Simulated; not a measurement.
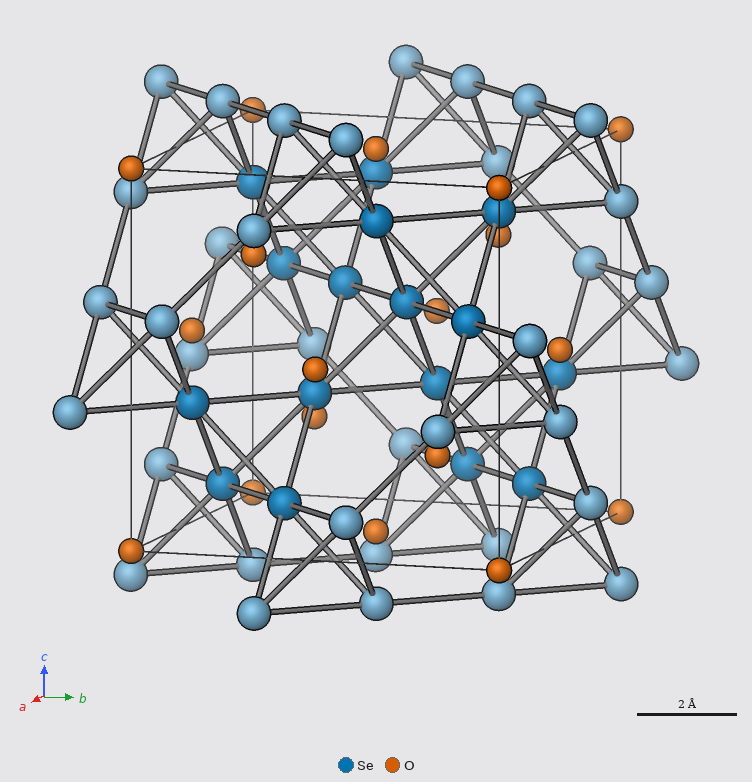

Fig. 1: The structure as given in the input (ball-and-stick view of the cell 4 times as large as that of the calculation, set on its symmetry axes, seen slightly off an axis; neighbours outside the cell are drawn fainter).

Single-point calculation of Se$_{2}$O

System: Se$_{2}$O (6 atoms in the cell).
Method: DFT PBE, scalar-relativistic, plane waves, PAW, no spin polarisation.

The structure was made by swapping elements on the sites of another compound; it need not be a known phase. It belongs to a series of runs on one base structure; here: cubic Laves (C15) type (Fd-3m, No. 227).

## The program's output
```
Engine: dft, x86_64-unknown-linux-gnu
Pseudopotentials: kind: paw
Pseudopotential: Se, paw, valence charge 16, recommended cutoff 420 eV (normal), Se.paw
Pseudopotential: O, paw, valence charge 6, recommended cutoff 420 eV (normal), O.paw
Functional definition: PBE
  parameter kappa = 0.804
  parameter beta = 0.06672455060314922
  exchange = pbe_x(kappa = kappa, mu = beta*pi^2/3)
  correlation = pbe_c(beta = beta)
Crystal: 6 atoms, lattice volume = 120.637 Å³
Basis set: ecut = 420 eV, 2397 PW (Γ), exchange–correlation on 80×80×80 points (8 copies of the dense FFT grid, shifted against one another)
Bands: 46, of which v1, the nominal top of the filled ones, is band 38 counted from 1 (37 counted from 0)
Symmetry: 48 space group operations
Space group: Fd-3m (ITA 227), of the structure as read, at distance tolerance 4.9e-5 Å
k-points: 8 of 64
Non-local potential: Se, projectors of the file, l = 0: 2, l = 1: 2, l = 2: 3, l = 3: 1
Non-local potential: O, projectors of the file, l = 0: 2, l = 1: 2, l = 2: 1
PAW form: soft (Blöchl's): semilocal exchange-correlation on the pseudo side does not see the compensation charge
PAW one-centre angular grid: Se, 590 points (default); XC on 64 Gauss nodes
PAW one-centre angular grid: O, 110 points (default); XC on 64 Gauss nodes
Initial density: superposition of atomic densities (neutral atoms: chi_scale 0, normalization atom), corrected by the library's trained network
Initial wavefunctions: pseudopotential atomic-orbital guess
Functional: x = pbe(κ = 0.804, μ = 0.2195149727645171), c = pbe(β = 0.06672455060314922)
SCF iter   1: F=—  HF=-22999.285685 eV  |F-HF|=—  |Δ(HF+E_count)|=         —  Δρ=8.16e-3  dr2=1.31e-1  ethr=1.77e-3  ⟨swp⟩=10.1  Hψ=1519  notcnv=0
preconditioner: auto → LDOS  [metal: Δε(μ)=0.027 eV  Ē_g=9.152 eV  σ=0.100 eV  W_gap=0.15  n_scr=26 (ndim 8)  ℏωp=20.3 eV  f_vac=0.021  D(μ)=12.54/eV (n_scr^D=168)  β→1.0]
SCF iter   2: F=—  HF=-22999.277769 eV  |F-HF|=—  |Δ(HF+E_count)|=   7.92e-3  Δρ=4.20e-3  dr2=3.95e-2  ethr=1.73e-4  ⟨swp⟩=1.0  Hψ=432  notcnv=0
SCF iter   3: F=—  HF=-22999.274117 eV  |F-HF|=—  |Δ(HF+E_count)|=   3.65e-3  Δρ=1.04e-3  dr2=1.99e-3  ethr=5.19e-5  ⟨swp⟩=1.0  Hψ=356  notcnv=0
SCF iter   4: F=—  HF=-22999.273853 eV  |F-HF|=—  |Δ(HF+E_count)|=   2.65e-4  Δρ=1.34e-4  dr2=1.96e-5  ethr=2.62e-6  ⟨swp⟩=2.1  Hψ=688  notcnv=0
SCF iter   5: F=—  HF=-22999.273823 eV  |F-HF|=—  |Δ(HF+E_count)|=   2.96e-5  Δρ=3.58e-5  dr2=8.44e-7  ethr=2.58e-8  ⟨swp⟩=2.0  Hψ=658  notcnv=0
SCF iter   6: F=-22999.273825 eV  HF=-22999.273825 eV  |F-HF|=7.28e-8  |Δ(HF+E_count)|=   2.04e-6  Δρ=8.19e-6  dr2=8.25e-8  ethr=1.32e-10  ⟨swp⟩=8.6  Hψ=1606  notcnv=0
SCF 1 converged in 6 iterations: F = -22999.273825 eV  dr2 = 8.25e-8
  greatest PAW one-centre occupation: 1.000 electrons in one spin orbital (limit 2), on the Se atom at site 0 (counted from 0), in its partial waves of l = 2
```

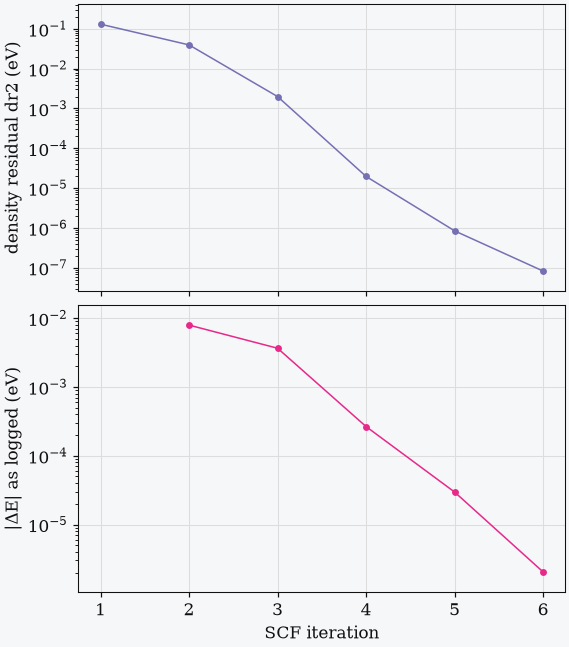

Fig. 2: Convergence of the self-consistent field: density residual dr2 and size of the energy change against the SCF iteration. The residual falls at every step.

```
SCF converged after 6 iterations
Free energy (F): -22999.273825 eV
Harris-Foulkes:  -22999.273825 eV  (|F-HF|=7.28e-8)
Internal energy: -22999.206235 eV  (E = F + TS)
E sigma→0 (E₀):  -22999.240030 eV
Entropy (-TS):   -0.067590 eV (-11.265 meV/atom)
Fermi energy:    6.477767 eV
--- Per-component energies (eV) ---
  E_band       = -1679.263775
  E_kinetic    = 792.927424
  E_local      = -10605.271940  (includes V_loc(G=0)·N_el)
  E_nonlocal   = -2275.440664
  E_hartree    = 5088.245788
  E_xc         = -551.680179
  E_vxc        = -563.866795  (∫ρ·V_xc dr)
  E_paw        = -7964.049961  (= ΣΔE_a)
  E_vpaw       = 795.913232  (= ΣTr[D̂ρ^β])
  E_aug_tail   = 0.002031  (compensation charges beyond the density's cutoff)
  E_ewald      = -7483.938735
  E_smearing   = -0.067590  (= −TS)
  E_closure    = 0.000000  (closes the sum)
  Σ components = -22999.273825   (vs F -22999.273825, Δ=0.00e0)
--- Forces (eV/Å), atoms counted from 1 ---
  atom   1  Se     0.00000000    -0.00000000     0.00000000
  atom   2  Se     0.00000000     0.00000000    -0.00000000
  atom   3  Se     0.00000000    -0.00000000     0.00000000
  atom   4  Se     0.00000000     0.00000000     0.00000000
  atom   5  O      0.00000000    -0.00000000     0.00000000
  atom   6  O      0.00000000    -0.00000000    -0.00000000
  max |Σ_I F_I| component: 9.25e-18 eV/Å
--- Stress (GPa, compression-positive) ---
       -6.475703      -0.000000       0.000000
       -0.000000      -6.475703       0.000000
        0.000000      -0.000000      -6.475703
  P = ⅓ Tr σ = -6.4757 GPa (-64.757 kbar)
--- Band table (eV; the first three rows and the last of 8) ---
  k-point 0: bands = ["-42.3651", "-42.3467", "-42.3467", "-42.3467", "-42.3378", "-42.3378", "-42.3261", "-42.3261", "-42.3261", "-42.3089", "-42.3089", "-42.3089", "-42.2771", "-42.2771", "-42.2771", "-42.2739", "-42.2739", "-42.2688", "-42.2688", "-42.2688", "-9.8127", "-8.5526", "-8.4148", "-5.4159", "-5.4159", "-5.4159", "-1.7097", "1.5585", "1.5585", "1.5585", "3.4357", "3.4357", "5.5403", "5.5403", "5.5403", "6.5175", "6.5175", "6.5175", "8.7903", "8.7903", "8.7903", "10.0731", "10.0731", "10.0731", "11.5266", "14.3703"]
  k-point 1: bands = ["-42.3624", "-42.3461", "-42.3452", "-42.3452", "-42.3356", "-42.3356", "-42.3294", "-42.3260", "-42.3260", "-42.3122", "-42.3122", "-42.3089", "-42.2771", "-42.2764", "-42.2764", "-42.2740", "-42.2740", "-42.2700", "-42.2700", "-42.2688", "-9.5347", "-8.5851", "-8.4484", "-6.3164", "-5.4672", "-5.4672", "-0.7122", "1.8992", "1.8992", "2.1536", "3.4794", "3.4794", "5.7777", "5.9633", "5.9633", "6.0681", "6.3593", "6.3593", "7.5506", "7.5506", "7.9404", "8.8114", "9.8385", "9.8385", "12.5936", "14.0471"]
  k-point 2: bands = ["-42.3594", "-42.3447", "-42.3441", "-42.3441", "-42.3338", "-42.3316", "-42.3316", "-42.3253", "-42.3253", "-42.3174", "-42.3174", "-42.3089", "-42.2772", "-42.2755", "-42.2755", "-42.2738", "-42.2738", "-42.2717", "-42.2717", "-42.2688", "-8.9678", "-8.8172", "-8.5058", "-7.0760", "-5.5165", "-5.5165", "-0.0494", "2.1107", "2.1107", "4.2798", "4.4445", "4.5170", "4.5170", "4.9374", "4.9374", "5.8167", "6.3649", "6.4574", "6.4574", "6.7932", "6.7932", "8.8328", "9.7379", "9.7379", "12.9846", "15.2751"]
  k-point 7: bands = ["-42.3525", "-42.3525", "-42.3405", "-42.3405", "-42.3343", "-42.3343", "-42.3282", "-42.3282", "-42.3208", "-42.3208", "-42.3152", "-42.3152", "-42.2762", "-42.2762", "-42.2743", "-42.2743", "-42.2729", "-42.2729", "-42.2708", "-42.2708", "-8.6889", "-8.6889", "-8.1159", "-8.1159", "-5.6109", "-5.6109", "1.6068", "1.6068", "3.1240", "3.1240", "4.3859", "4.3859", "4.5663", "4.5663", "6.0776", "6.0776", "6.5702", "6.5702", "6.5911", "6.5911", "7.3328", "7.3328", "8.1082", "8.1082", "15.3042", "15.3042"]
```

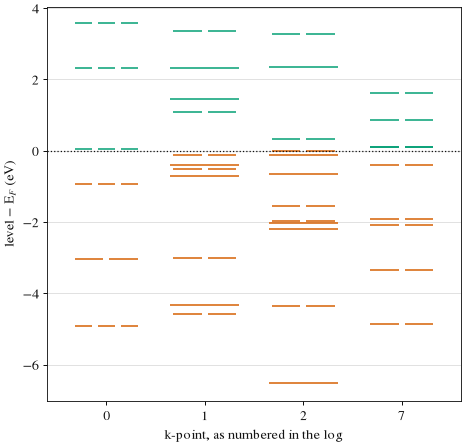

Fig. 3: Kohn–Sham levels near the Fermi level (dotted) at the few k-points that the log prints; levels within 0.02 eV of each other stand side by side. The system is metallic on the full mesh.

This output came from the following input.

## Input
```yaml
crystal:
  lattice:
    - [0.0, 3.9217823921, 3.9217823921]
    - [3.9217823921, 0.0, 3.9217823921]
    - [3.9217823921, 3.9217823921, 0.0]
  atoms:
    - { symbol: Se, position: [0.625, 0.625, 0.625] }
    - { symbol: Se, position: [0.125, 0.625, 0.625] }
    - { symbol: Se, position: [0.625, 0.625, 0.125] }
    - { symbol: Se, position: [0.625, 0.125, 0.625] }
    - { symbol: O, position: [0.0, 0.0, 0.0] }
    - { symbol: O, position: [0.25, 0.25, 0.25] }
basis:
  ecutwfc: 420
kpoints:
  mp_grid: { grid: [4, 4, 4] }
hamiltonian:
  xc: pbe
scf:
  occupations: { method: gaussian, width: 0.1 }
  lower_state_search: "off"
output:
  forces: true
  stress: true
  eigenvalues: true
```

Launch command:
```bash
dft run input.yaml --threads 1 --pin off --max-ram 2560MiB --backend cpu --events-out ev --progress --plain --runs-dir out
```

## Results in brief

| quantity | value |
| --- | --- |
| outcome | converged |
| space group (tolerance 0.01 Å) | Fd-3m (227) |
| electrons treated | 76 |
| free energy | −22999.2738 eV |
| Fermi energy | 6.478 eV |
| gap on the k-point mesh | none (metallic) |
| pressure | −6.48 GPa |
| largest force (length of the vector) | under 0.001 eV/Å |
| hardware | 1 thread of Intel Xeon (Granite Rapids), 192 GiB of memory available, shared host |
| wall time | 1.4 s |
| peak memory | 0.42 GiB |

## Remarks

The cell is under a tension of 6.5 GPa at this level, so it is not at its equilibrium volume.
